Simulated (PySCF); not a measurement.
## NMR shielding calculation of C2H8AsGa

C2H8AsGa, computed with GIAO PBE0/pcSseg-1 NMR shielding, non-relativistic, IEF-PCM chloroform (PySCF 2.14.0).

The geometry comes from this level: GFN2-xTB, coordinate held. Figures and captions count atoms from 1; the log counts them from 0 in places.

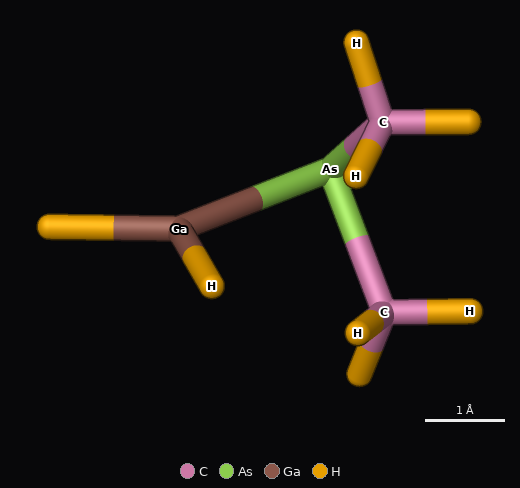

Figure 1. The structure (stick view, seen at a tilt). Sticks mark near contacts. Bond lengths as drawn: As–C 2.02 Å, As–Ga 2.50 Å, C–H 1.09 Å and Ga–H 1.63 to 1.64 Å.

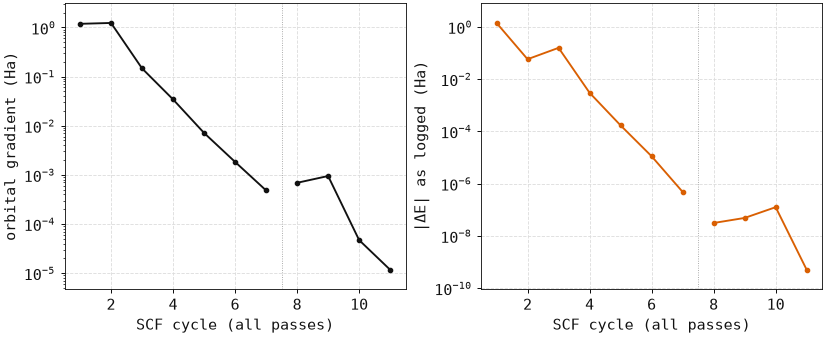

Figure 2. Convergence of the self-consistent field: orbital gradient and size of the energy change against the SCF cycle. The dotted line marks the change from a coarse to the final integration grid. The first 7 cycles use a coarse grid, the final grid takes over at cycle 8, and the field converges after 11 cycles in all.

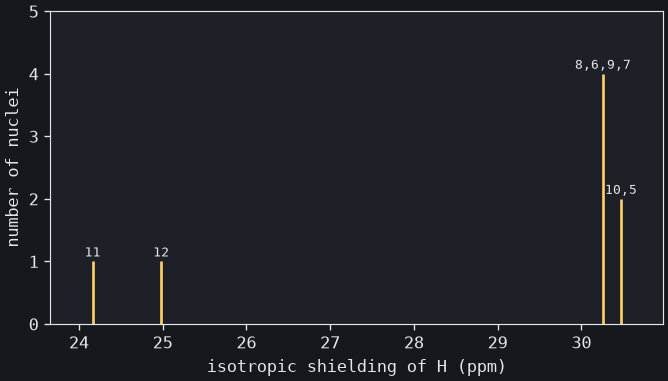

Figure 3. Isotropic shieldings of the hydrogen nuclei in this fixed geometry, labelled by atom number; shielding grows to the right, so chemical shift grows to the left. The least shielded is H11 (24.2 ppm), the most shielded H5 (30.5 ppm).

These pictures come from the run below.

## The input
```
{"job": {"kind": "nmr", "xc": "PBE0", "basis": "pcSseg-1", "solvent": "chloroform", "every": 1, "pop": false}, "charge": 0, "multiplicity": 1}
C     -1.220801     0.873769    -0.434827
As     0.317036     0.114897    -1.495373
C      0.078657    -1.523381    -0.343769
Ga     1.567622     0.870427     0.529358
H     -1.367683     1.938448    -0.630468
H     -2.141447     0.360459    -0.718010
H     -1.066227     0.727895     0.636065
H     -0.846369    -2.029664    -0.625587
H      0.009643    -1.251894     0.711447
H      0.894585    -2.238144    -0.474145
H      2.972319     1.646413     0.869609
H      0.834599     0.526070     1.945993
```

The first line tells a small driver script what to run in PySCF; the rest is the geometry in Å.

Launch command:
```bash
OMP_NUM_THREADS=1 python <driver script> task.json out
```

## What the program printed
```
coarse grid: 44888 points
cycle   1  E = -4240.5547497127  dE = -1.395e+00  |g| = 1.183e+00  |ddm| = 3.316e+00
cycle   2  E = -4240.4975816729  dE =  5.717e-02  |g| = 1.232e+00  |ddm| = 1.242e+00
cycle   3  E = -4240.6532742032  dE = -1.557e-01  |g| = 1.467e-01  |ddm| = 8.140e-01
cycle   4  E = -4240.6562397284  dE = -2.966e-03  |g| = 3.430e-02  |ddm| = 1.126e-01
cycle   5  E = -4240.6564074670  dE = -1.677e-04  |g| = 7.131e-03  |ddm| = 2.497e-02
cycle   6  E = -4240.6564185173  dE = -1.105e-05  |g| = 1.835e-03  |ddm| = 6.707e-03
cycle   7  E = -4240.6564189962  dE = -4.790e-07  |g| = 4.825e-04  |ddm| = 1.800e-03
final grid: 91760 points
cycle   8  E = -4240.6564907334  dE = -3.094e-08  |g| = 6.886e-04  |ddm| = 1.844e-03
cycle   9  E = -4240.6564906851  dE =  4.827e-08  |g| = 9.471e-04  |ddm| = 1.695e-03
cycle  10  E = -4240.6564908097  dE = -1.245e-07  |g| = 4.708e-05  |ddm| = 8.664e-04
cycle  11  E = -4240.6564908102  dE = -5.020e-10  |g| = 1.172e-05  |ddm| = 6.707e-05
converged SCF energy = -4240.6564908102

GIAO shielding tensors (ppm)
atom      isotropic    diamagn.    paramagn.     s11        s22        s33       span
  0 C      173.505     248.930     -75.425    154.302    178.340    187.874     33.572
  1 As    1773.937    2877.093   -1103.156   1590.396   1749.286   1982.129    391.733
  2 C      173.426     248.921     -75.495    154.222    178.242    187.814     33.591
  3 Ga    1161.024    2637.205   -1476.181    976.604   1237.842   1268.626    292.022
  4 H       30.476      29.437       1.039     24.903     26.326     40.198     15.295
  5 H       30.244      29.847       0.397     24.913     26.727     39.093     14.180
  6 H       30.274      30.473      -0.199     24.454     30.046     36.322     11.867
  7 H       30.244      29.847       0.397     24.918     26.727     39.087     14.169
  8 H       30.269      30.468      -0.199     24.441     30.052     36.313     11.871
  9 H       30.470      29.430       1.040     24.898     26.322     40.190     15.292
 10 H       24.163      27.037      -2.874     18.783     19.468     34.238     15.455
 11 H       24.982      27.812      -2.830     21.185     21.612     32.149     10.964
```

## Summary

- outcome: converged
- total energy: −4240.656491 hartree
- HOMO: −6.82 eV
- LUMO: −1.45 eV
- dipole moment: 1.24 D
- isotropic shielding, C: 173.4 to 173.5 ppm
- isotropic shielding, As: 1773.9 ppm
- isotropic shielding, Ga: 1161.0 ppm
- isotropic shielding, H: 24.2 to 30.5 ppm
- hardware: 1 CPU thread, shared host
- wall time: 17 s
- peak memory: 0.9 GiB

## Remarks

Spin–orbit coupling is left out, which matters for the heavy atoms.

Hardware used: one thread of Intel Xeon Platinum 8488C. The machine was shared with other jobs.
